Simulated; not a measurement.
# Atoms in K₃As

K₃As in the cubic space group Pm3̄m, with a = 6.432 Å. The picture shows the structure after relaxing cell and atoms with PBEsol.

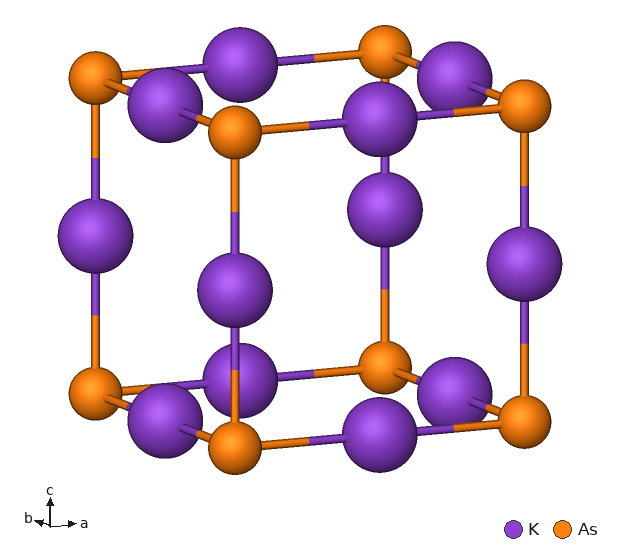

Around each K lie two As, in a straight line, 3.22 Å away. Each As is bound to six K. The bonds link all atoms into one three-dimensional net.

With 1 formula unit in a cell of 266.1 Å³ the density is 1.20 g/cm³. The structure was constructed for the calculation and doesn't come from an experiment.

The run (cell relaxation, PBEsol, K3As, 4 atoms, k-mesh 6×6×6, cutoff 420 eV) took 1.6 s on 4 threads of AMD EPYC 9R45 (Zen 5), shared host.
